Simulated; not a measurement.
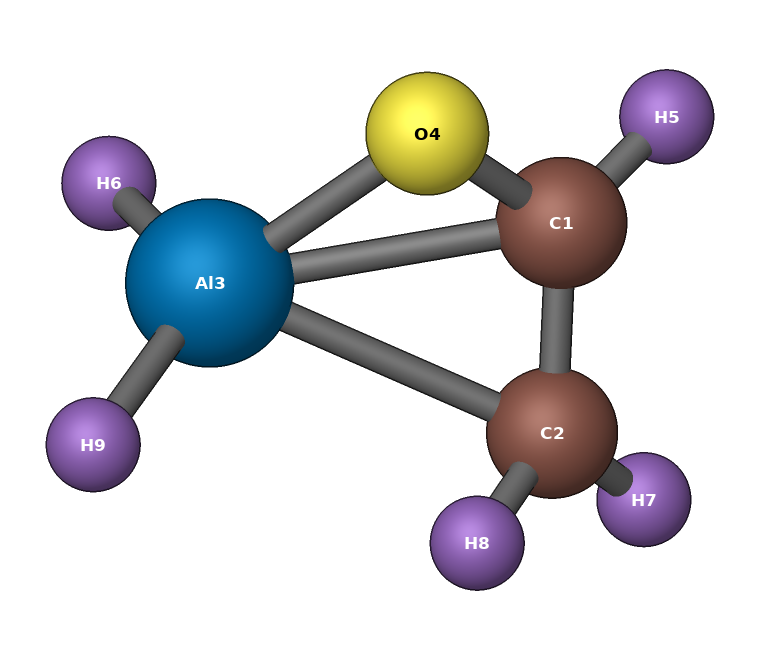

The questions are on Mulliken charges. Computed geometry: PBE0-D4/def2-TZVP optimisation. No frequency run is at hand to confirm it as a minimum. Method: RKS PBE0-D4/def2-TZVP.

List the Mulliken charges.

```tsv
atom	value (e)
C1	0.11
C2	−0.37
Al3	0.38
O4	−0.36
H5	0.12
H6	−0.11
H7	0.14
H8	0.19
H9	−0.11
```

Mulliken values depend strongly on the basis set and can even reverse the polarity of a bond.

Cost: the PBE0-D4/def2-TZVP run behind this (9 atoms in its input) took 33 s on 2 threads of Arm Neoverse V2. The host was shared with other jobs. The program was a development build.
